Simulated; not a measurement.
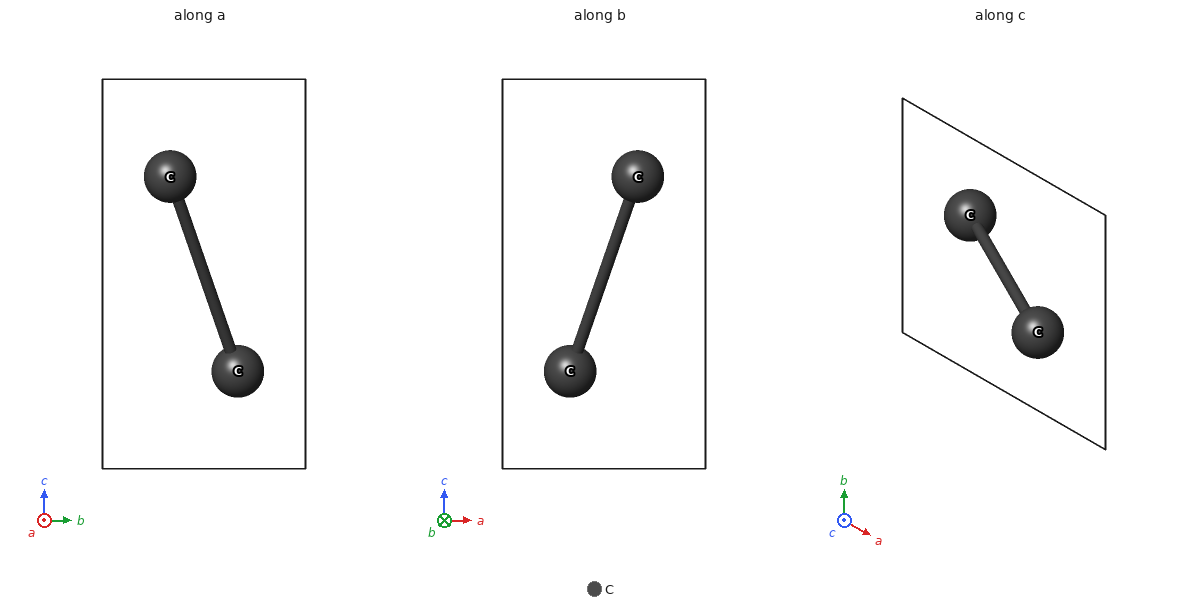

A ball-and-stick rendering, viewed along the a axis, along the b axis and along the c axis. Atoms at the boundary of the conventional unit cell (the box) are drawn once for each face, edge or corner they touch.

Lattice parameters: a = 2.130 Å, b = 2.130 Å, c = 3.541 Å, α = 90.00°, β = 90.00°, γ = 120.00°.

### Record the structure as a table of Wyckoff sites.

Space group P6_3/mmc (No. 194).
```
atom  site       x       y       z
   C    2c  0.3333  0.6667  0.2500
```

The structure comes from a structure type filled with this element by a generator (whether the element takes this form wasn't checked). Earlier steps of the study, as a rule a relaxation of our own, may have changed the cell and positions, so they can lie some per cent off the listed ones. It was run through an electronic-structure code as a DFT input.

At this level of theory the run's own cell isn't at rest (stretched, at -11 GPa), so its distances can differ from those at equilibrium, the more so the softer the solid.

Cost: the run behind this (2 atoms in its input) took 5.8 s on one thread of Arm Neoverse V2, with a peak memory of 0.26 GiB. Launch command: `dft run input.yaml --threads 1 --pin off --max-ram 2048MiB --backend cpu --events-out ev --progress --plain --runs-dir out`. The host was shared, and the program was a development build.
